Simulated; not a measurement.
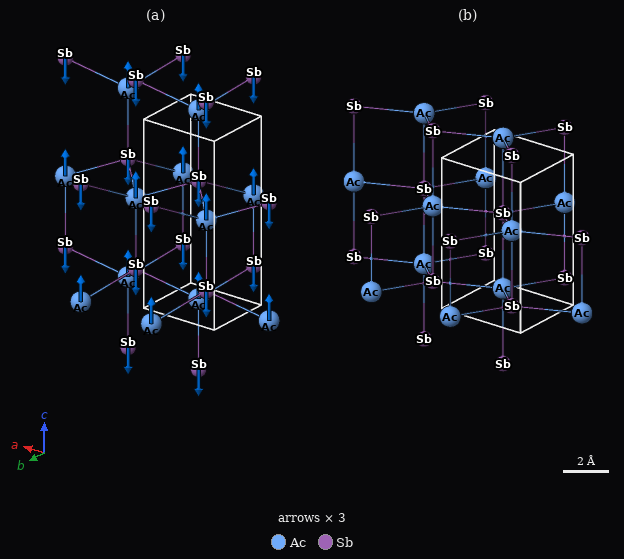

The structure of crystalline AcSb (built on the wurtzite type) (coarse preliminary run) before (left) and after (right) a relaxation, at one scale. The blue arrows give the displacements (the part carried along by the change of the cell is left out), 3 times their true length.

Style: ball-and-stick. Shown: the cell of the calculation, repeated 2 × 1 × 1 with one cell outlined, from a free direction.

Theory: DFT PBEsol, scalar-relativistic, plane waves, PAW. Set-up: plane-wave cutoff 600 eV; k-point mesh 4 × 4 × 2; occupations gaussian; smearing width 0.05 eV; no spin polarisation; cell relaxed at fixed volume; force threshold 0.04 eV/Å; at most 40 steps.

### What changed between the two?

The energy falls by 125 meV per atom in 7 accepted moves (10 points after the start). The largest force component goes from 0.096 to 0.00047 eV/Å. The pressure goes from −1.65 to −4.28 GPa. The line search rejected the trial steps at points 6, 8 of the run. The SCF was repeated once at an unchanged geometry on a basis and grid sized afresh for the cell, which shifted the energy by 0.1 meV per atom at most. The largest moves relative to the cell, 0.44 Å, are those of Ac and Sb atoms. Largest moves by element: Ac 0.44 Å, Sb 0.44 Å. The drawn cell changes at constant volume: a = b 5.334 → 5.973 Å (+12.0 %), c 8.736 → 6.968 Å (−20.2 %). Some distances before and after: Ac–Sb 5.462 → 3.483 Å, Ac–Sb 3.274 → 3.484 Å, Ac–Sb 3.268 → 3.448 Å. New bonds form: Ac–Sb (5.46 → 3.48 Å). Among the angles between lasting bonds that change: Sb–Ac–Sb 109.6° → 90.0°, Ac–Sb–Ac 109.6° → 90.0°, Ac–Sb–Ac 109.4° → 120.0°. The space group (tolerance 0.01 Å) goes from P6_3mc (No. 186) to P6_3/mmc (No. 194).

Run time: a run of the PBEsol fixed-volume relaxation behind this (4 atoms in its input) took 32 s on 4 threads of Intel Xeon 6975P-C (Granite Rapids). Command: `dft run input.yaml --threads 4 --pin off --max-ram 4096MiB --backend cpu --events-out ev --progress --plain --runs-dir out`. The host was shared with other jobs. The program was a development build.
